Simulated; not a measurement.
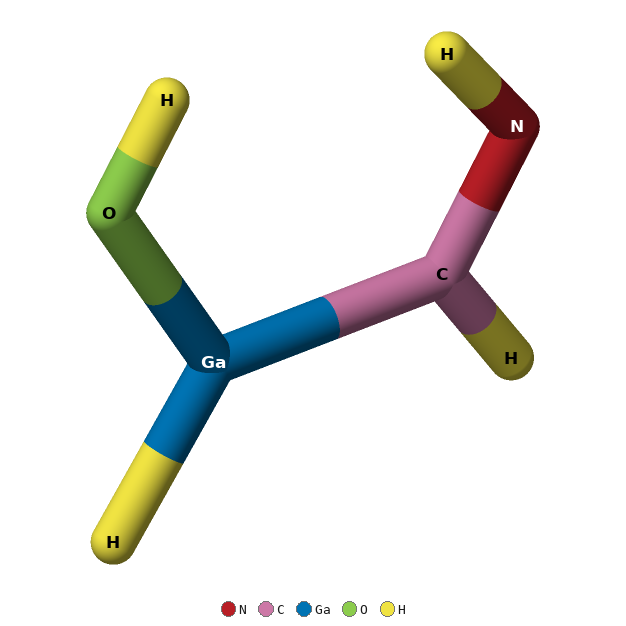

The structure as it stands in the input.

The calculation was set up as follows.

```yaml
crystal:
  periodic: [false, false, false]
  atoms:
    - {symbol: N, position_ang: [-1.616989, -0.877965, -0.102834]}
    - {symbol: C, position_ang: [-1.154475, 0.303185, -0.155306]}
    - {symbol: Ga, position_ang: [0.769415, 0.801194, 0.019654]}
    - {symbol: O, position_ang: [1.908590, -0.562625, 0.218795]}
    - {symbol: H, position_ang: [-0.879519, -1.571928, 0.041704]}
    - {symbol: H, position_ang: [-1.904346, 1.089232, -0.308288]}
    - {symbol: H, position_ang: [1.439801, 2.205368, 0.013768]}
    - {symbol: H, position_ang: [1.529823, -1.443459, 0.216708]}
basis:
  gaussian: {orbitals: def2-SVP}
hamiltonian: {xc: {name: revPBE}}
md: {timestep: 2 fs, n_steps: 20, ensemble: nve, temperature: 300, initial_velocities: maxwell_boltzmann, seed: 781}
```

It was started with:

```sh
dft run in.yaml --threads 2 --pin off --events-out ev --progress --plain --max-ram 4352MiB
```

What the program printed (its end):

```
mean field -57001.20280386 eV, -2094.7555662390 hartree, gradient 2.0e-5 eV, S^2 0.000000; 1 other end points of the search recorded, 0 dependent functions left out
the calculation of the forces begins
reference -57001.20284994 eV, -2094.7555679325 hartree; 28, 28 occupied and 66, 66 virtual orbitals, 1060 factors
md step    20: t =    40.00 fs  T =   165.4 K  F+E_penalty+E_count = -57001.20280386 eV  E_kin = 0.128258 eV  conserved = -57001.07454608 eV  (30 SCF iters)
Total energy: -57001.20284994 eV, -2094.7555679325 hartree
Atom 0 at    -1.714912    -0.911144    -0.079028 Å, force    -0.575206    -1.122070    -0.234929 eV/Å
Atom 1 at    -1.222767     0.247209    -0.219021 Å, force     0.841793     0.891854     0.010842 eV/Å
Atom 2 at     0.792397     0.823173     0.036693 Å, force    -0.184104     0.239194    -0.400203 eV/Å
Atom 3 at     1.942369    -0.575339     0.180226 Å, force     0.817133     1.643705    -0.051062 eV/Å
Atom 4 at    -1.030510    -1.656864     0.112029 Å, force     0.366206    -0.091210     0.350242 eV/Å
Atom 5 at    -1.987159     0.983525    -0.528200 Å, force     0.025508     0.641305     0.085077 eV/Å
Atom 6 at     1.676716     2.196517    -0.041160 Å, force    -0.513380    -0.475897     0.083778 eV/Å
Atom 7 at     1.575385    -1.434420     0.283200 Å, force    -0.777951    -1.726881     0.156255 eV/Å
Dipole moment:    -0.063689    -0.026287     0.057939 e Å
```

The run converged.

The run behind this (8 atoms in its input) took 32 s (wall time) on 2 threads of Arm Neoverse V1. The host was shared, and the program was a development build.
